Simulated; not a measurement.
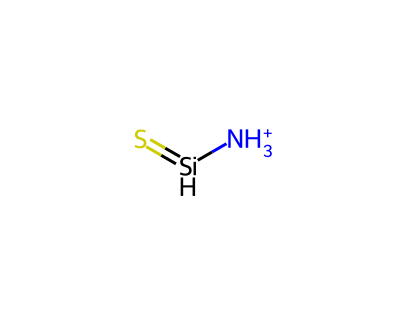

(Drawn from a calculation with the program.)

2D structure. Charge +1, singlet.

> Write the SMILES.

[NH3+][SiH]=S

> Give the formula, hydrogens included.

H4NSSi, charge +1.

> An optimisation with PBE0-D4/def2-TZVP gave a structure of which point group?

Cs.

The PBE0-D4/def2-TZVP relaxation behind this (7 atoms in its input) took 55 s on 2 threads of Arm Neoverse V1. The host was shared with other jobs. The program was a development build.
